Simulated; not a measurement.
# Molecular dynamics, with input and output: SnPH6Cl (part 1 of 5)

System: SnPH6Cl.
Method: RKS PBE/def2-SVP.

It belongs to a series of runs on one base structure; here: dynamics from the highest image of the converged band. Figures and captions count atoms from 1; the log counts them from 0 in places.

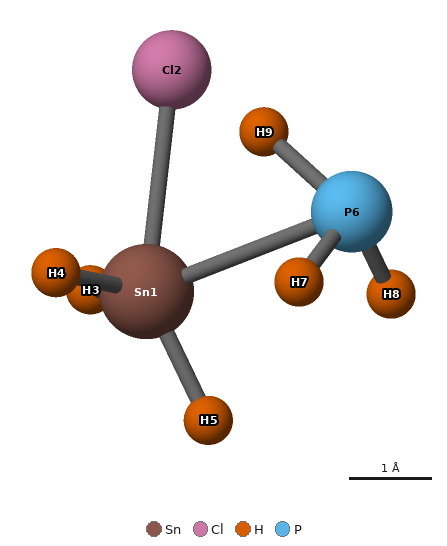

Fig. 1: The input geometry (ball-and-stick view, seen at a tilt; atoms are numbered from 1 in the order of the input). Sticks mark near contacts.

Results in brief

```json
{"quantity": "outcome", "value": "finished"}
{"quantity": "mean temperature over the second half", "value": "1082 K"}
{"quantity": "trajectory", "value": "200 steps, 100 fs"}
{"quantity": "ensemble", "value": "nve"}
{"quantity": "temperature in the input", "value": "300.0 K"}
{"quantity": "time step", "value": "0.5 fs"}
{"quantity": "potential energy (last step)", "value": "−27722.7698 eV"}
{"quantity": "mean-field energy (last step)", "value": "−27722.7698 eV"}
{"quantity": "largest force (length of the vector) (last step)", "value": "2.341 eV/Å"}
{"quantity": "hardware", "value": "2 threads of Arm Neoverse N1, 24 GiB of memory available, shared host"}
{"quantity": "wall time", "value": "8.1 min (CPU time 16 min)"}
{"quantity": "peak memory", "value": "0.14 GiB"}
```

Notes

So short a trajectory is not equilibrated.

Input file
```yaml
crystal:
  periodic: [false, false, false]
  atoms:
    - { symbol: Sn, position_ang: [-0.302175, -0.191232, -0.006059] }
    - { symbol: Cl, position_ang: [0.162846, 1.039213, 2.427015] }
    - { symbol: H, position_ang: [1.333833, -0.710507, 0.189433] }
    - { symbol: H, position_ang: [-0.524445, 1.293321, -0.84957] }
    - { symbol: H, position_ang: [-1.071584, -1.499279, -0.876596] }
    - { symbol: P, position_ang: [-2.77001, -0.234467, 1.647084] }
    - { symbol: H, position_ang: [-3.159859, 0.127782, 0.316319] }
    - { symbol: H, position_ang: [-2.530073, -1.627588, 1.420475] }
    - { symbol: H, position_ang: [-1.355232, 0.490655, 2.115099] }
basis:
  gaussian: { orbitals: def2-SVP }
hamiltonian:
  xc: pbe
md:
  timestep: 0.5
  n_steps: 200
  ensemble: nve
  temperature: 300.0
  initial_velocities: maxwell_boltzmann
  seed: 6917
```

Launched with:
```bash
dft run input.yaml --threads 2 --pin off --max-ram 3072MiB --backend cpu --events-out ev --progress --plain --runs-dir out
```

The program's output
```
Engine: dft, aarch64-unknown-linux-gnu
Functional definition: PBE
  parameter kappa = 0.804
  parameter beta = 0.06672455060314922
  exchange = pbe_x(kappa = kappa, mu = beta*pi^2/3)
  correlation = pbe_c(beta = beta)
1041 factors; their error is unknown
mean field evaluation 1: about -27720.8782 eV, gradient 1.9e1 eV
mean field evaluation 2: about -27720.5224 eV, gradient 2.2e1 eV
mean field evaluation 4: about -27722.0143 eV, gradient 1.5e0 eV
mean field evaluation 8: about -27722.0271 eV, gradient 4.3e-2 eV
mean field evaluation 16: about -27722.0039 eV, gradient 2.9e-5 eV
mean field -27722.00390947 eV, -1018.7648530237 hartree, gradient 2.9e-5 eV, S^2 0.000000; 0 other end points of the search recorded, 0 dependent functions left out
the calculation of the forces begins
reference -27722.00394772 eV, -1018.7648544294 hartree; 30, 30 occupied and 62, 62 virtual orbitals, 1041 factors
md step     0: t =     0.00 fs  T =   300.0 K  F+E_penalty+E_count = -27722.00390947 eV  E_kin = 0.271446 eV  conserved = -27721.73246347 eV  (25 SCF iters)
these checks for a lower state are left out or cut short: starts, cluster_reference, orbital_swaps, neighbouring_geometries, increment
1041 factors; their error is unknown
mean field -27722.00141266 eV, -1018.7647612678 hartree, gradient 1.5e-5 eV, S^2 0.000000; 0 other end points of the search recorded, 0 dependent functions left out
the calculation of the forces begins
reference -27722.00145086 eV, -1018.7647626715 hartree; 30, 30 occupied and 62, 62 virtual orbitals, 1041 factors
md step     1: t =     0.50 fs  T =   297.3 K  F+E_penalty+E_count = -27722.00141266 eV  E_kin = 0.268985 eV  conserved = -27721.73242774 eV  (28 SCF iters)
[... from here on the SCF iterations and repeated set-up lines of each step are left out, up to the last step ...]
md step     2: t =     1.00 fs  T =   289.3 K  F+E_penalty+E_count = -27721.99411496 eV  E_kin = 0.261761 eV  conserved = -27721.73235407 eV  (28 SCF iters)
md step     3: t =     1.50 fs  T =   277.3 K  F+E_penalty+E_count = -27721.98313546 eV  E_kin = 0.250877 eV  conserved = -27721.73225869 eV  (28 SCF iters)
md step     4: t =     2.00 fs  T =   262.8 K  F+E_penalty+E_count = -27721.96995270 eV  E_kin = 0.237795 eV  conserved = -27721.73215789 eV  (28 SCF iters)
md step     5: t =     2.50 fs  T =   247.7 K  F+E_penalty+E_count = -27721.95614744 eV  E_kin = 0.224082 eV  conserved = -27721.73206558 eV  (28 SCF iters)
md step     6: t =     3.00 fs  T =   233.4 K  F+E_penalty+E_count = -27721.94317876 eV  E_kin = 0.211186 eV  conserved = -27721.73199229 eV  (28 SCF iters)
md step     7: t =     3.50 fs  T =   221.3 K  F+E_penalty+E_count = -27721.93221293 eV  E_kin = 0.200268 eV  conserved = -27721.73194477 eV  (28 SCF iters)
md step     8: t =     4.00 fs  T =   212.3 K  F+E_penalty+E_count = -27721.92401110 eV  E_kin = 0.192085 eV  conserved = -27721.73192629 eV  (28 SCF iters)
md step     9: t =     4.50 fs  T =   206.6 K  F+E_penalty+E_count = -27721.91887368 eV  E_kin = 0.186937 eV  conserved = -27721.73193696 eV  (28 SCF iters)
md step    10: t =     5.00 fs  T =   204.1 K  F+E_penalty+E_count = -27721.91663686 eV  E_kin = 0.184663 eV  conserved = -27721.73197418 eV  (28 SCF iters)
md step    11: t =     5.50 fs  T =   204.1 K  F+E_penalty+E_count = -27721.91671633 eV  E_kin = 0.184684 eV  conserved = -27721.73203271 eV  (28 SCF iters)
md step    12: t =     6.00 fs  T =   205.7 K  F+E_penalty+E_count = -27721.91819558 eV  E_kin = 0.186091 eV  conserved = -27721.73210437 eV  (28 SCF iters)
md step    13: t =     6.50 fs  T =   207.5 K  F+E_penalty+E_count = -27721.91995891 eV  E_kin = 0.187780 eV  conserved = -27721.73217852 eV  (28 SCF iters)
md step    14: t =     7.00 fs  T =   208.5 K  F+E_penalty+E_count = -27721.92086641 eV  E_kin = 0.188624 eV  conserved = -27721.73224202 eV  (28 SCF iters)
md step    15: t =     7.50 fs  T =   207.4 K  F+E_penalty+E_count = -27721.91996469 eV  E_kin = 0.187684 eV  conserved = -27721.73228059 eV  (28 SCF iters)
md step    16: t =     8.00 fs  T =   203.8 K  F+E_penalty+E_count = -27721.91671164 eV  E_kin = 0.184430 eV  conserved = -27721.73228114 eV  (28 SCF iters)
md step    17: t =     8.50 fs  T =   197.8 K  F+E_penalty+E_count = -27721.91117496 eV  E_kin = 0.178939 eV  conserved = -27721.73223593 eV  (26 SCF iters)
md step    18: t =     9.00 fs  T =   190.1 K  F+E_penalty+E_count = -27721.90414211 eV  E_kin = 0.171996 eV  conserved = -27721.73214658 eV  (28 SCF iters)
md step    19: t =     9.50 fs  T =   182.4 K  F+E_penalty+E_count = -27721.89707675 eV  E_kin = 0.165048 eV  conserved = -27721.73202830 eV  (27 SCF iters)
md step    20: t =    10.00 fs  T =   176.8 K  F+E_penalty+E_count = -27721.89187550 eV  E_kin = 0.159968 eV  conserved = -27721.73190794 eV  (27 SCF iters)
md step    21: t =    10.50 fs  T =   175.3 K  F+E_penalty+E_count = -27721.89044742 eV  E_kin = 0.158630 eV  conserved = -27721.73181756 eV  (27 SCF iters)
md step    22: t =    11.00 fs  T =   179.5 K  F+E_penalty+E_count = -27721.89421799 eV  E_kin = 0.162434 eV  conserved = -27721.73178415 eV  (27 SCF iters)
md step    23: t =    11.50 fs  T =   190.0 K  F+E_penalty+E_count = -27721.90371872 eV  E_kin = 0.171899 eV  conserved = -27721.73181922 eV  (26 SCF iters)
md step    24: t =    12.00 fs  T =   206.1 K  F+E_penalty+E_count = -27721.91841559 eV  E_kin = 0.186501 eV  conserved = -27721.73191425 eV  (27 SCF iters)
md step    25: t =    12.50 fs  T =   226.3 K  F+E_penalty+E_count = -27721.93684123 eV  E_kin = 0.204796 eV  conserved = -27721.73204518 eV  (27 SCF iters)
md step    26: t =    13.00 fs  T =   248.4 K  F+E_penalty+E_count = -27721.95696732 eV  E_kin = 0.224785 eV  conserved = -27721.73218213 eV  (27 SCF iters)
md step    27: t =    13.50 fs  T =   270.1 K  F+E_penalty+E_count = -27721.97666815 eV  E_kin = 0.244367 eV  conserved = -27721.73230069 eV  (27 SCF iters)
md step    28: t =    14.00 fs  T =   289.3 K  F+E_penalty+E_count = -27721.99411259 eV  E_kin = 0.261725 eV  conserved = -27721.73238767 eV  (26 SCF iters)
md step    29: t =    14.50 fs  T =   304.5 K  F+E_penalty+E_count = -27722.00798960 eV  E_kin = 0.275548 eV  conserved = -27721.73244123 eV  (27 SCF iters)
md step    30: t =    15.00 fs  T =   315.1 K  F+E_penalty+E_count = -27722.01756070 eV  E_kin = 0.285095 eV  conserved = -27721.73246569 eV  (27 SCF iters)
md step    31: t =    15.50 fs  T =   320.7 K  F+E_penalty+E_count = -27722.02260692 eV  E_kin = 0.290141 eV  conserved = -27721.73246601 eV  (26 SCF iters)
md step    32: t =    16.00 fs  T =   321.5 K  F+E_penalty+E_count = -27722.02336130 eV  E_kin = 0.290920 eV  conserved = -27721.73244164 eV  (26 SCF iters)
md step    33: t =    16.50 fs  T =   318.4 K  F+E_penalty+E_count = -27722.02050843 eV  E_kin = 0.288124 eV  conserved = -27721.73238483 eV  (26 SCF iters)
md step    34: t =    17.00 fs  T =   312.8 K  F+E_penalty+E_count = -27722.01527559 eV  E_kin = 0.282991 eV  conserved = -27721.73228452 eV  (27 SCF iters)
md step    35: t =    17.50 fs  T =   306.6 K  F+E_penalty+E_count = -27722.00955950 eV  E_kin = 0.277423 eV  conserved = -27721.73213655 eV  (27 SCF iters)
md step    36: t =    18.00 fs  T =   302.8 K  F+E_penalty+E_count = -27722.00594577 eV  E_kin = 0.273991 eV  conserved = -27721.73195453 eV  (26 SCF iters)
md step    37: t =    18.50 fs  T =   304.7 K  F+E_penalty+E_count = -27722.00745328 eV  E_kin = 0.275676 eV  conserved = -27721.73177755 eV  (25 SCF iters)
md step    38: t =    19.00 fs  T =   315.3 K  F+E_penalty+E_count = -27722.01691232 eV  E_kin = 0.285249 eV  conserved = -27721.73166351 eV  (27 SCF iters)
md step    39: t =    19.50 fs  T =   336.5 K  F+E_penalty+E_count = -27722.03609497 eV  E_kin = 0.304429 eV  conserved = -27721.73166589 eV  (26 SCF iters)
md step    40: t =    20.00 fs  T =   368.2 K  F+E_penalty+E_count = -27722.06494215 eV  E_kin = 0.333138 eV  conserved = -27721.73180376 eV  (26 SCF iters)
md step    41: t =    20.50 fs  T =   408.1 K  F+E_penalty+E_count = -27722.10129891 eV  E_kin = 0.369250 eV  conserved = -27721.73204894 eV  (26 SCF iters)
md step    42: t =    21.00 fs  T =   452.0 K  F+E_penalty+E_count = -27722.14135296 eV  E_kin = 0.409017 eV  conserved = -27721.73233639 eV  (26 SCF iters)
md step    43: t =    21.50 fs  T =   495.2 K  F+E_penalty+E_count = -27722.18062055 eV  E_kin = 0.448029 eV  conserved = -27721.73259187 eV  (26 SCF iters)
md step    44: t =    22.00 fs  T =   533.1 K  F+E_penalty+E_count = -27722.21507570 eV  E_kin = 0.482317 eV  conserved = -27721.73275903 eV  (27 SCF iters)
md step    45: t =    22.50 fs  T =   562.8 K  F+E_penalty+E_count = -27722.24202599 eV  E_kin = 0.509214 eV  conserved = -27721.73281160 eV  (26 SCF iters)
md step    46: t =    23.00 fs  T =   583.3 K  F+E_penalty+E_count = -27722.26053545 eV  E_kin = 0.527782 eV  conserved = -27721.73275350 eV  (26 SCF iters)
md step    47: t =    23.50 fs  T =   595.5 K  F+E_penalty+E_count = -27722.27138878 eV  E_kin = 0.538778 eV  conserved = -27721.73261069 eV  (26 SCF iters)
md step    48: t =    24.00 fs  T =   601.5 K  F+E_penalty+E_count = -27722.27670277 eV  E_kin = 0.544280 eV  conserved = -27721.73242283 eV  (26 SCF iters)
md step    49: t =    24.50 fs  T =   604.6 K  F+E_penalty+E_count = -27722.27931551 eV  E_kin = 0.547081 eV  conserved = -27721.73223497 eV  (26 SCF iters)
md step    50: t =    25.00 fs  T =   607.9 K  F+E_penalty+E_count = -27722.28209279 eV  E_kin = 0.550005 eV  conserved = -27721.73208743 eV  (27 SCF iters)
md step    51: t =    25.50 fs  T =   613.7 K  F+E_penalty+E_count = -27722.28730795 eV  E_kin = 0.555303 eV  conserved = -27721.73200487 eV  (27 SCF iters)
md step    52: t =    26.00 fs  T =   623.6 K  F+E_penalty+E_count = -27722.29625331 eV  E_kin = 0.564262 eV  conserved = -27721.73199163 eV  (27 SCF iters)
md step    53: t =    26.50 fs  T =   637.9 K  F+E_penalty+E_count = -27722.30917446 eV  E_kin = 0.577144 eV  conserved = -27721.73203045 eV  (27 SCF iters)
md step    54: t =    27.00 fs  T =   655.9 K  F+E_penalty+E_count = -27722.32552120 eV  E_kin = 0.593429 eV  conserved = -27721.73209217 eV  (26 SCF iters)
md step    55: t =    27.50 fs  T =   676.6 K  F+E_penalty+E_count = -27722.34438374 eV  E_kin = 0.612236 eV  conserved = -27721.73214788 eV  (26 SCF iters)
md step    56: t =    28.00 fs  T =   699.3 K  F+E_penalty+E_count = -27722.36493240 eV  E_kin = 0.632753 eV  conserved = -27721.73217898 eV  (25 SCF iters)
md step    57: t =    28.50 fs  T =   723.4 K  F+E_penalty+E_count = -27722.38670476 eV  E_kin = 0.654522 eV  conserved = -27721.73218295 eV  (26 SCF iters)
md step    58: t =    29.00 fs  T =   748.8 K  F+E_penalty+E_count = -27722.40965788 eV  E_kin = 0.677487 eV  conserved = -27721.73217114 eV  (26 SCF iters)
md step    59: t =    29.50 fs  T =   775.7 K  F+E_penalty+E_count = -27722.43399774 eV  E_kin = 0.701831 eV  conserved = -27721.73216630 eV  (26 SCF iters)
md step    60: t =    30.00 fs  T =   804.2 K  F+E_penalty+E_count = -27722.45984530 eV  E_kin = 0.727649 eV  conserved = -27721.73219586 eV  (26 SCF iters)
md step    61: t =    30.50 fs  T =   833.9 K  F+E_penalty+E_count = -27722.48683669 eV  E_kin = 0.754554 eV  conserved = -27721.73228312 eV  (26 SCF iters)
md step    62: t =    31.00 fs  T =   863.5 K  F+E_penalty+E_count = -27722.51377602 eV  E_kin = 0.781335 eV  conserved = -27721.73244140 eV  (26 SCF iters)
md step    63: t =    31.50 fs  T =   890.6 K  F+E_penalty+E_count = -27722.53846677 eV  E_kin = 0.805805 eV  conserved = -27721.73266175 eV  (26 SCF iters)
md step    64: t =    32.00 fs  T =   911.8 K  F+E_penalty+E_count = -27722.55788837 eV  E_kin = 0.824988 eV  conserved = -27721.73290008 eV  (26 SCF iters)
md step    65: t =    32.50 fs  T =   923.7 K  F+E_penalty+E_count = -27722.56888338 eV  E_kin = 0.835808 eV  conserved = -27721.73307515 eV  (26 SCF iters)
md step    66: t =    33.00 fs  T =   924.3 K  F+E_penalty+E_count = -27722.56938936 eV  E_kin = 0.836307 eV  conserved = -27721.73308209 eV  (24 SCF iters)
md step    67: t =    33.50 fs  T =   914.1 K  F+E_penalty+E_count = -27722.55995404 eV  E_kin = 0.827111 eV  conserved = -27721.73284297 eV  (24 SCF iters)
md step    68: t =    34.00 fs  T =   897.9 K  F+E_penalty+E_count = -27722.54477760 eV  E_kin = 0.812398 eV  conserved = -27721.73237992 eV  (24 SCF iters)
md step    69: t =    34.50 fs  T =   883.4 K  F+E_penalty+E_count = -27722.53122565 eV  E_kin = 0.799362 eV  conserved = -27721.73186362 eV  (24 SCF iters)
md step    70: t =    35.00 fs  T =   879.3 K  F+E_penalty+E_count = -27722.52720858 eV  E_kin = 0.795651 eV  conserved = -27721.73155721 eV  (25 SCF iters)
md step    71: t =    35.50 fs  T =   890.4 K  F+E_penalty+E_count = -27722.53731053 eV  E_kin = 0.805657 eV  conserved = -27721.73165352 eV  (25 SCF iters)
md step    72: t =    36.00 fs  T =   915.0 K  F+E_penalty+E_count = -27722.56001533 eV  E_kin = 0.827888 eV  conserved = -27721.73212761 eV  (25 SCF iters)
md step    73: t =    36.50 fs  T =   945.3 K  F+E_penalty+E_count = -27722.58809809 eV  E_kin = 0.855350 eV  conserved = -27721.73274824 eV  (25 SCF iters)
md step    74: t =    37.00 fs  T =   971.2 K  F+E_penalty+E_count = -27722.61201468 eV  E_kin = 0.878777 eV  conserved = -27721.73323769 eV  (25 SCF iters)
md step    75: t =    37.50 fs  T =   984.3 K  F+E_penalty+E_count = -27722.62403271 eV  E_kin = 0.890602 eV  conserved = -27721.73343049 eV  (24 SCF iters)
md step    76: t =    38.00 fs  T =   980.9 K  F+E_penalty+E_count = -27722.62081144 eV  E_kin = 0.887494 eV  conserved = -27721.73331723 eV  (24 SCF iters)
md step    77: t =    38.50 fs  T =   962.3 K  F+E_penalty+E_count = -27722.60369360 eV  E_kin = 0.870701 eV  conserved = -27721.73299256 eV  (24 SCF iters)
md step    78: t =    39.00 fs  T =   933.7 K  F+E_penalty+E_count = -27722.57737464 eV  E_kin = 0.844791 eV  conserved = -27721.73258362 eV  (24 SCF iters)
md step    79: t =    39.50 fs  T =   901.6 K  F+E_penalty+E_count = -27722.54800821 eV  E_kin = 0.815810 eV  conserved = -27721.73219777 eV  (24 SCF iters)
md step    80: t =    40.00 fs  T =   872.7 K  F+E_penalty+E_count = -27722.52153762 eV  E_kin = 0.789635 eV  conserved = -27721.73190249 eV  (24 SCF iters)
md step    81: t =    40.50 fs  T =   852.0 K  F+E_penalty+E_count = -27722.50260428 eV  E_kin = 0.770880 eV  conserved = -27721.73172416 eV  (24 SCF iters)
md step    82: t =    41.00 fs  T =   842.6 K  F+E_penalty+E_count = -27722.49407348 eV  E_kin = 0.762414 eV  conserved = -27721.73165940 eV  (24 SCF iters)
md step    83: t =    41.50 fs  T =   845.9 K  F+E_penalty+E_count = -27722.49703171 eV  E_kin = 0.765342 eV  conserved = -27721.73168943 eV  (24 SCF iters)
md step    84: t =    42.00 fs  T =   861.2 K  F+E_penalty+E_count = -27722.51103719 eV  E_kin = 0.779242 eV  conserved = -27721.73179524 eV  (24 SCF iters)
md step    85: t =    42.50 fs  T =   886.8 K  F+E_penalty+E_count = -27722.53440252 eV  E_kin = 0.802435 eV  conserved = -27721.73196757 eV  (25 SCF iters)
md step    86: t =    43.00 fs  T =   919.7 K  F+E_penalty+E_count = -27722.56436116 eV  E_kin = 0.832154 eV  conserved = -27721.73220761 eV  (25 SCF iters)
md step    87: t =    43.50 fs  T =   955.5 K  F+E_penalty+E_count = -27722.59710008 eV  E_kin = 0.864581 eV  conserved = -27721.73251922 eV  (25 SCF iters)
md step    88: t =    44.00 fs  T =   989.0 K  F+E_penalty+E_count = -27722.62778843 eV  E_kin = 0.894899 eV  conserved = -27721.73288956 eV  (25 SCF iters)
md step    89: t =    44.50 fs  T =  1014.1 K  F+E_penalty+E_count = -27722.65088181 eV  E_kin = 0.917616 eV  conserved = -27721.73326541 eV  (25 SCF iters)
md step    90: t =    45.00 fs  T =  1025.1 K  F+E_penalty+E_count = -27722.66104644 eV  E_kin = 0.927512 eV  conserved = -27721.73353397 eV  (25 SCF iters)
md step    91: t =    45.50 fs  T =  1018.3 K  F+E_penalty+E_count = -27722.65492839 eV  E_kin = 0.921392 eV  conserved = -27721.73353675 eV  (25 SCF iters)
md step    92: t =    46.00 fs  T =   995.1 K  F+E_penalty+E_count = -27722.63349529 eV  E_kin = 0.900353 eV  conserved = -27721.73314192 eV  (25 SCF iters)
md step    93: t =    46.50 fs  T =   963.1 K  F+E_penalty+E_count = -27722.60380044 eV  E_kin = 0.871425 eV  conserved = -27721.73237524 eV  (25 SCF iters)
md step    94: t =    47.00 fs  T =   935.8 K  F+E_penalty+E_count = -27722.57827485 eV  E_kin = 0.846757 eV  conserved = -27721.73151774 eV  (25 SCF iters)
md step    95: t =    47.50 fs  T =   927.6 K  F+E_penalty+E_count = -27722.57029816 eV  E_kin = 0.839281 eV  conserved = -27721.73101741 eV  (25 SCF iters)
md step    96: t =    48.00 fs  T =   946.4 K  F+E_penalty+E_count = -27722.58752660 eV  E_kin = 0.856337 eV  conserved = -27721.73118929 eV  (24 SCF iters)
md step    97: t =    48.50 fs  T =   989.5 K  F+E_penalty+E_count = -27722.62731061 eV  E_kin = 0.895355 eV  conserved = -27721.73195588 eV  (25 SCF iters)
md step    98: t =    49.00 fs  T =  1044.3 K  F+E_penalty+E_count = -27722.67783547 eV  E_kin = 0.944928 eV  conserved = -27721.73290789 eV  (25 SCF iters)
md step    99: t =    49.50 fs  T =  1094.7 K  F+E_penalty+E_count = -27722.72413092 eV  E_kin = 0.990512 eV  conserved = -27721.73361893 eV  (25 SCF iters)
md step   100: t =    50.00 fs  T =  1128.0 K  F+E_penalty+E_count = -27722.75452865 eV  E_kin = 1.020641 eV  conserved = -27721.73388737 eV  (25 SCF iters)
md step   101: t =    50.50 fs  T =  1138.6 K  F+E_penalty+E_count = -27722.76397359 eV  E_kin = 1.030224 eV  conserved = -27721.73374910 eV  (25 SCF iters)
md step   102: t =    51.00 fs  T =  1127.8 K  F+E_penalty+E_count = -27722.75378791 eV  E_kin = 1.020433 eV  conserved = -27721.73335450 eV  (25 SCF iters)
md step   103: t =    51.50 fs  T =  1101.5 K  F+E_penalty+E_count = -27722.72954528 eV  E_kin = 0.996688 eV  conserved = -27721.73285729 eV  (25 SCF iters)
md step   104: t =    52.00 fs  T =  1068.0 K  F+E_penalty+E_count = -27722.69872174 eV  E_kin = 0.966355 eV  conserved = -27721.73236691 eV  (25 SCF iters)
md step   105: t =    52.50 fs  T =  1035.5 K  F+E_penalty+E_count = -27722.66891260 eV  E_kin = 0.936962 eV  conserved = -27721.73195049 eV  (25 SCF iters)
md step   106: t =    53.00 fs  T =  1011.3 K  F+E_penalty+E_count = -27722.64667304 eV  E_kin = 0.915023 eV  conserved = -27721.73164974 eV  (25 SCF iters)
md step   107: t =    53.50 fs  T =  1000.5 K  F+E_penalty+E_count = -27722.63676458 eV  E_kin = 0.905269 eV  conserved = -27721.73149594 eV  (25 SCF iters)
```
